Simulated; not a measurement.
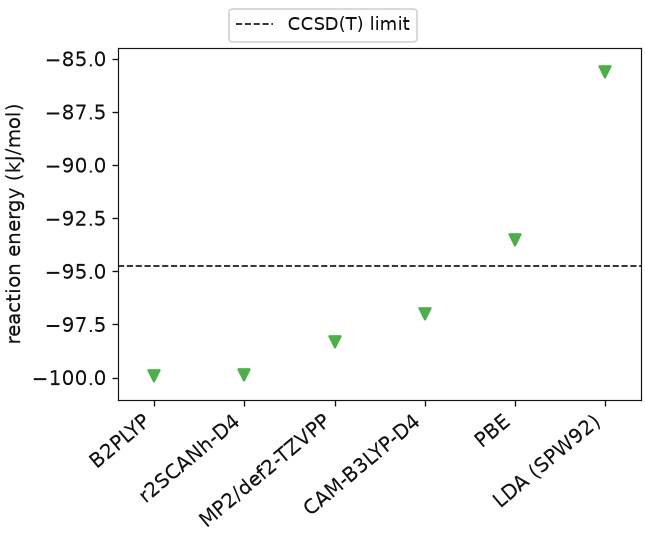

Electronic reaction energy of C₂H₅FGeO (F[CH2][GeH]1[CH2][O]1) + HCl (Cl) → CH₃ClGeO ([Cl][GeH]1[CH2][O]1) + CH₃F (CF) (SMILES in brackets) at several levels (functionals in def2-TZVPP unless a basis is named), isolated molecules at PBE0-D4 triple-zeta geometries, minima by their frequencies, no zero-point or thermal terms. The line is frozen-core CCSD(T) at the basis limit (MP2 extrapolated from triple and quadruple zeta, plus CCSD(T) less MP2 in a smaller set). B2PLYP holds a correlation term that converges slowly with the basis, so part of the distance to the limit is basis error. No dispersion term is added to B2PLYP and PBE. The distance of MP2/def2-TZVPP to the limit includes basis error.

**Which level comes closest to the line (CCSD(T) limit), and which misses most?**

Closest PBE (−93.5 kJ/mol), against −94.8 kJ/mol; farthest LDA (SPW92) (−85.6 kJ/mol).

**What do zero-point energy and temperature add?**

Zero-point change 10.8 kJ/mol; at 298.15 K and 1 bar the CCSD(T) limit plus thermal terms gives an enthalpy of reaction of −86.3 and a free energy of −86.8 kJ/mol (harmonic PBE0-D4 modes, ideal gas).

Note: no scalar relativity up to krypton; outer-core shells are correlated without core-valence functions, which makes the correlated values less sure; one conformer of each flexible molecule.
